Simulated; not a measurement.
## Ti₂W: single-point calculation

System: Ti₂W (6 atoms in the cell).
Method: DFT, PBE, plane waves, PAW, no spin polarisation.

The structure was made by swapping elements on the sites of another compound; it need not be a known phase. Figures and captions count atoms from 1; the log counts them from 0 in places.

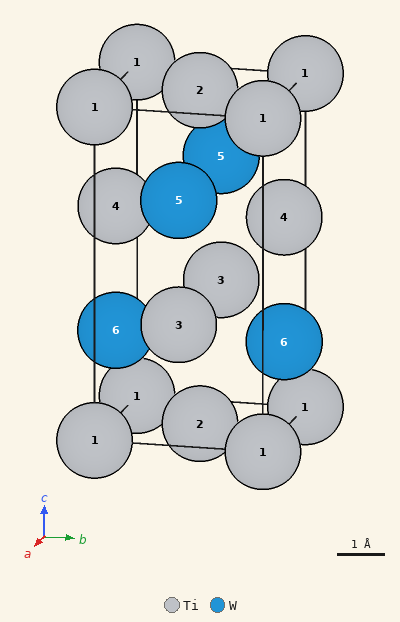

*The structure (spheres-only view of the cell of the calculation, seen slightly off an axis; atoms are numbered from 1 in the order of the input).*

**Input**
```yaml
crystal:
  lattice:
    - [3.7452738654, 0.0, 0.0]
    - [0.0, 3.7452738654, 0.0]
    - [0.0, 0.0, 7.4586480435]
  atoms:
    - { symbol: Ti, position: [0.0, 0.0, 0.0] }
    - { symbol: Ti, position: [0.5, 0.5, 0.0] }
    - { symbol: Ti, position: [0.0, 0.5, 0.3639878534] }
    - { symbol: Ti, position: [0.5, 0.0, 0.6360121466] }
    - { symbol: W, position: [0.0, 0.5, 0.7368943811] }
    - { symbol: W, position: [0.5, 0.0, 0.2631056189] }
basis:
  ecutwfc: 420
kpoints:
  mp_grid: { grid: [10, 10, 6] }
hamiltonian:
  xc: pbe
scf:
  occupations: { method: tetrahedron }
output:
  forces: true
  eigenvalues: true
  stress: true
```

Run as:
```bash
dft run input.yaml --threads 1 --pin off --max-ram 2560MiB --backend cpu --events-out ev --progress --plain --runs-dir out
```

**Output**
```
Warning: output.forces, output.stress, relax.cell or npt_langevin: where a Kohn–Sham band that disperses or a degenerate level is filled in part under the method tetrahedron, the forces or the stress that this run publishes need not agree with its energy (scf.occupations.method in the input reference, under Limitations); prefer a smearing scheme for the forces or the stress
Engine: dft, aarch64-unknown-linux-gnu
Pseudopotentials: kind: paw
Pseudopotential: Ti, paw, valence charge 12, recommended cutoff 420 eV (normal), Ti.paw
Pseudopotential: W, paw, valence charge 14, recommended cutoff 420 eV (normal), W.paw
Functional definition: PBE
  parameter kappa = 0.804
  parameter beta = 0.06672455060314922
  exchange = pbe_x(kappa = kappa, mu = beta*pi^2/3)
  correlation = pbe_c(beta = beta)
Crystal: 6 atoms, lattice volume = 104.623 Å³
Basis set: ecut = 420 eV, 2041 PW (Γ), exchange–correlation on 54×54×100 points (8 copies of the dense FFT grid, shifted against one another)
Bands: 46, of which v1, the nominal top of the filled ones, is band 38 counted from 1 (37 counted from 0)
Symmetry: 16 space group operations
Space group: P4/nmm (ITA 129), of the structure as read, at distance tolerance 4.7e-5 Å
k-points: 84 of 600
Non-local potential: Ti, projectors of the file, l = 0: 3, l = 1: 2, l = 2: 3, l = 3: 1
Non-local potential: W, projectors of the file, l = 0: 3, l = 1: 2, l = 2: 2, l = 3: 1
PAW form: soft (Blöchl's): semilocal exchange-correlation on the pseudo side does not see the compensation charge
PAW one-centre angular grid: Ti, 590 points (default); XC on 64 Gauss nodes
PAW one-centre angular grid: W, 590 points (default); XC on 64 Gauss nodes
Initial density: superposition of atomic densities (neutral atoms: chi_scale 0, normalization atom), corrected by the library's trained network
Initial wavefunctions: pseudopotential atomic-orbital guess
Functional: x = pbe(κ = 0.804, μ = 0.2195149727645171), c = pbe(β = 0.06672455060314922)
SCF iter   1: F=—  HF=-30766.135836 eV  |F-HF|=—  |Δ(HF+E_count)|=         —  Δρ=1.36e-2  dr2=6.74e-1  ethr=1.77e-3  ⟨swp⟩=6.9  Hψ=15817  notcnv=0
preconditioner: auto → Kerker (q_TF=auto, 2.587 Å⁻¹)  [metal: no gap  n_scr=38 (ndim 8)  ℏωp=19.2 eV  f_vac=0.000]
SCF iter   2: F=—  HF=-30766.118685 eV  |F-HF|=—  |Δ(HF+E_count)|=   1.72e-2  Δρ=1.18e-2  dr2=3.06e-1  ethr=8.86e-4  ⟨swp⟩=2.8  Hψ=5986  notcnv=0  defer=205
SCF iter   3: F=—  HF=-30766.097817 eV  |F-HF|=—  |Δ(HF+E_count)|=   2.09e-2  Δρ=3.26e-3  dr2=1.92e-2  ethr=4.02e-4  ⟨swp⟩=2.2  Hψ=4864  notcnv=0  defer=205
SCF iter   4: F=—  HF=-30766.098027 eV  |F-HF|=—  |Δ(HF+E_count)|=   2.10e-4  Δρ=2.79e-3  dr2=1.38e-2  ethr=2.52e-5  ⟨swp⟩=2.3  Hψ=5090  notcnv=0  defer=205
SCF iter   5: F=—  HF=-30766.096630 eV  |F-HF|=—  |Δ(HF+E_count)|=   1.40e-3  Δρ=5.84e-4  dr2=3.90e-4  ethr=1.81e-5  ⟨swp⟩=2.2  Hψ=5034  notcnv=0  defer=205
SCF iter   6: F=—  HF=-30766.096568 eV  |F-HF|=—  |Δ(HF+E_count)|=   6.23e-5  Δρ=2.27e-4  dr2=4.58e-5  ethr=5.14e-7  ⟨swp⟩=2.1  Hψ=5189  notcnv=0  defer=205
SCF iter   7: F=—  HF=-30766.096702 eV  |F-HF|=—  |Δ(HF+E_count)|=   1.34e-4  Δρ=7.87e-5  dr2=1.21e-5  ethr=6.03e-8  ⟨swp⟩=2.9  Hψ=5869  notcnv=0  defer=206
SCF iter   8: F=-30766.096713 eV  HF=-30766.096713 eV  |F-HF|=2.37e-8  |Δ(HF+E_count)|=   1.08e-5  Δρ=9.66e-6  dr2=9.46e-8  ethr=1.32e-10  ⟨swp⟩=7.2  Hψ=16837  notcnv=0
SCF 1 converged in 8 iterations: F = -30766.096713 eV  dr2 = 9.46e-8
  greatest PAW one-centre occupation: 1.000 electrons in one spin orbital (limit 2), on the W atom at site 5 (counted from 0), in its partial waves of l = 0
SCF converged after 8 iterations
Stability not checked: this state was not tested for a lower state beside it, because cold or Methfessel-Paxton smearing, or corrected tetrahedra, fill the levels in a way that the test cannot read (fill_not_monotonic; see scf.lower_state_search)
Free energy (F): -30766.096713 eV
Harris-Foulkes:  -30766.096713 eV  (|F-HF|=2.37e-8)
Internal energy: -30766.095367 eV  (E = F + TS)
E sigma→0 (E₀):  -30766.096713 eV
Entropy (-TS):   -0.001346 eV (-0.224 meV/atom)
Fermi energy:    15.388553 eV
--- Per-component energies (eV) ---
  E_band       = -876.909942
  E_kinetic    = 1989.151965
  E_local      = -4893.636841  (includes V_loc(G=0)·N_el)
  E_nonlocal   = 38.970869
  E_hartree    = 1943.237742
  E_xc         = -921.763794
  E_vxc        = -962.994225  (∫ρ·V_xc dr)
  E_paw        = -21316.656014  (= ΣΔE_a)
  E_vpaw       = -934.878264  (= ΣTr[D̂ρ^β])
  E_aug_tail   = 0.000359  (compensation charges beyond the density's cutoff)
  E_ewald      = -7605.399652
  E_smearing   = -0.001346  (= −TS)
  E_closure    = -0.000000  (closes the sum)
  Σ components = -30766.096713   (vs F -30766.096713, Δ=0.00e0)
--- Forces (eV/Å), atoms counted from 1 ---
  atom   1  Ti     0.00000000     0.00000000     0.00000000
  atom   2  Ti     0.00000000     0.00000000    -0.00000000
  atom   3  Ti     0.00000000     0.00000000    -0.05366099
  atom   4  Ti     0.00000000     0.00000000     0.05366099
  atom   5  W      0.00000000     0.00000000     0.01717745
  atom   6  W      0.00000000     0.00000000    -0.01717745
  max |Σ_I F_I| component: 3.47e-18 eV/Å
--- Stress (GPa, compression-positive) ---
        0.010720       0.000000       0.000000
        0.000000       0.010720       0.000000
        0.000000       0.000000       0.043331
  P = ⅓ Tr σ = 0.0216 GPa (0.216 kbar)
--- Band table (eV; the first three rows and the last of 84) ---
  k-point 0: bands = ["-57.8872", "-57.8870", "-41.3842", "-41.3691", "-41.2691", "-41.0340", "-22.2209", "-22.2209", "-22.2114", "-22.2114", "-22.1727", "-22.1496", "-17.8102", "-17.8102", "-17.6782", "-17.6677", "-17.6224", "-17.6224", "-17.5814", "-17.5814", "-17.4611", "-17.3383", "-17.1092", "-17.1092", "8.5039", "10.8282", "11.6891", "11.8957", "11.9471", "12.9148", "13.2859", "13.4696", "13.5985", "13.5985", "14.3192", "14.3976", "14.3976", "14.7827", "15.2967", "16.1708", "16.6611", "16.6611", "16.6878", "16.6878", "16.9140", "17.1794"]
  k-point 1: bands = ["-57.8872", "-57.8870", "-41.3841", "-41.3692", "-41.2691", "-41.0340", "-22.2203", "-22.2203", "-22.2121", "-22.2121", "-22.1741", "-22.1483", "-17.8102", "-17.8102", "-17.6853", "-17.6542", "-17.6226", "-17.6226", "-17.5812", "-17.5812", "-17.4676", "-17.3383", "-17.1092", "-17.1092", "8.6005", "10.4985", "11.8073", "11.9487", "12.0090", "12.8240", "13.3137", "13.4729", "13.4729", "13.6488", "14.2013", "14.6284", "14.6284", "14.8821", "15.1955", "15.9768", "16.4720", "16.4720", "16.9100", "16.9100", "17.0417", "17.2240"]
  k-point 2: bands = ["-57.8872", "-57.8870", "-41.3838", "-41.3696", "-41.2690", "-41.0340", "-22.2186", "-22.2186", "-22.2137", "-22.2137", "-22.1766", "-22.1460", "-17.8102", "-17.8102", "-17.6906", "-17.6341", "-17.6230", "-17.6230", "-17.5809", "-17.5809", "-17.4824", "-17.3383", "-17.1092", "-17.1092", "8.8820", "9.9095", "11.9396", "12.0932", "12.1004", "12.6007", "13.3076", "13.3076", "13.3827", "14.0129", "14.0534", "14.9079", "15.0203", "15.0552", "15.0552", "15.7291", "16.3881", "16.3881", "16.9615", "16.9615", "17.2538", "17.3579"]
  k-point 83: bands = ["-57.8855", "-57.8855", "-41.3738", "-41.3738", "-41.1494", "-41.1494", "-22.2695", "-22.2695", "-22.2466", "-22.2466", "-22.1661", "-22.1661", "-17.9279", "-17.9279", "-17.6435", "-17.6435", "-17.6367", "-17.6367", "-17.5856", "-17.5856", "-17.4122", "-17.4122", "-17.0374", "-17.0374", "11.8550", "11.8550", "12.8125", "12.8125", "13.1519", "13.1519", "13.2415", "13.2415", "14.8861", "14.8861", "15.0170", "15.0170", "15.8690", "15.8690", "15.9623", "15.9623", "16.0080", "16.0080", "16.0602", "16.0602", "16.5401", "16.5401"]
```

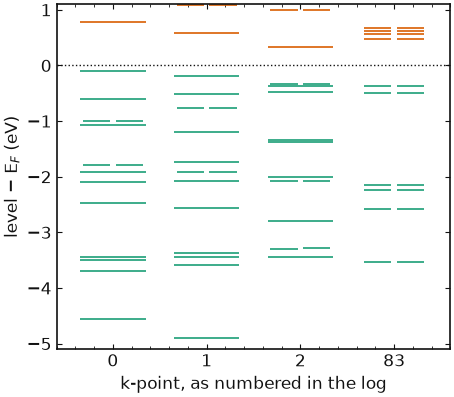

*Kohn–Sham levels near the Fermi level (dotted) at the few k-points that the log prints; levels within 0.02 eV of each other stand side by side.*

The system is metallic on the full mesh.

**Summary**

```tsv
quantity	value
outcome	converged
space group (tolerance 0.01 Å)	P4/nmm (129)
electrons treated	76
free energy	−30766.0967 eV
Fermi energy	15.389 eV
gap on the k-point mesh	none (metallic)
pressure	0.02 GPa
largest force (length of the vector)	0.054 eV/Å
hardware	1 thread of Arm Neoverse V2, 24 GiB of memory available, shared host
wall time	27 s
peak memory	0.54 GiB
```

Settings chosen away from the usual ones: scf.occupations.width removed; scf.occupations.method set to tetrahedron (from gaussian). Warnings of the run: forces and stress from tetrahedron occupations may miss the slope of the energy. Spin–orbit coupling is left out, which matters for W.
